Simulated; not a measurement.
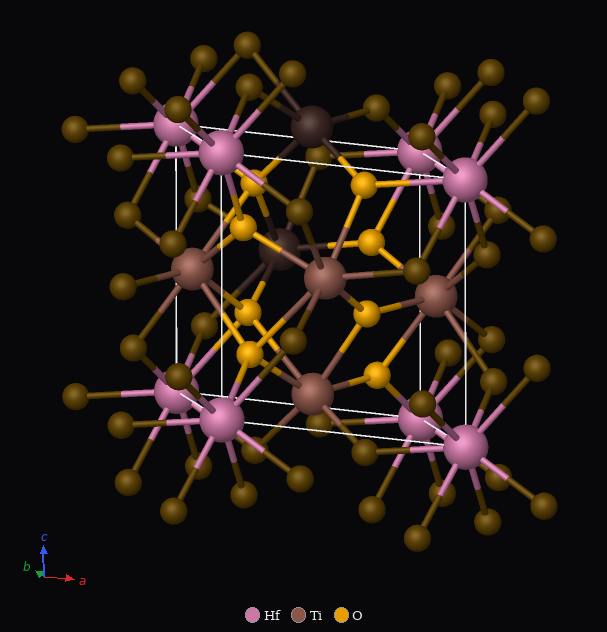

Shown here is a ball-and-stick view of the crystal, taken slightly off an axis. The unit cell is outlined; an atom on or near a face, edge or corner is repeated at each equivalent position. Neighbours across the faces are drawn wherever a bond reaches them, in fainter colours.

HfTi$_{3}$O$_{8}$, a = 4.898 Å, b = 4.884 Å, c = 5.225 Å, α = 89.18°, β = 97.65°, γ = 88.07°. Origin of the cell: a structure type filled with these elements by a generator (whether the compound takes this form wasn't checked). Earlier steps of the study, as a rule a relaxation of our own, may have changed the cell and positions, so they can lie some per cent off the listed ones. A calculation with the program used it as input.

This one geometry was computed with an electronic-structure code (DFT, plane waves, PAW) at five levels of theory: r2SCAN, HSE06, PBE, PBE0 and PBE with spin-orbit coupling. It was relaxed beforehand with r2SCAN.

Which level gives the highest pressure at this volume, and what does that say about its equilibrium volume?

Highest: PBE (5.5 GPa) and PBE with spin-orbit coupling (5.4 GPa), which points to the largest equilibrium volume. Lowest, with the smallest volume: HSE06 (-2.2 GPa) and PBE0 (-2.3 GPa). Levels within 0.5 GPa of each other can't be told apart.

How does the band gap change with the level of theory?

PBE with spin-orbit coupling: a gap of 2.64 eV, direct; PBE: a gap of 2.64 eV, direct; r2SCAN: a gap of 3.01 eV, direct; HSE06: a gap of 4.22 eV, indirect; PBE0: a gap of 4.98 eV, indirect, though the smallest direct gap is only 9 meV larger.

Collect the results in a table.

| level | cutoff (eV) | k-mesh of the run's cell | gap (eV) | pressure (GPa) |
| --- | --- | --- | --- | --- |
| r2SCAN | 500 | 6×6×6 | 3.01 | 0.0 |
| HSE06 | 420 | 4×4×4 | 4.22 | -2.2 |
| PBE | 420 | 6×6×6 | 2.64 | 5.5 |
| PBE0 | 420 | 4×4×4 | 4.98 | -2.3 |
| PBE with spin-orbit coupling | 420 | 6×6×6 | 2.64 | 5.4 |

Gaps are taken on the k-mesh, the band path or extra points of each run.

Cost: 5 timed runs behind this (inputs of 12 atoms) needed 6.5 s to 1.9 min of wall time each (median 13 s), on one NVIDIA H100 GPU, with 2 threads of AMD EPYC 7R13 (Zen 3). For example: r2SCAN single point, 6.5 s; PBE band structure, 7 s; HSE06 single point, 82 s; PBE0 single point, 1.9 min. The times give a sense of scale, and aren't a controlled comparison. The hosts were shared with other jobs. The program was a development build.
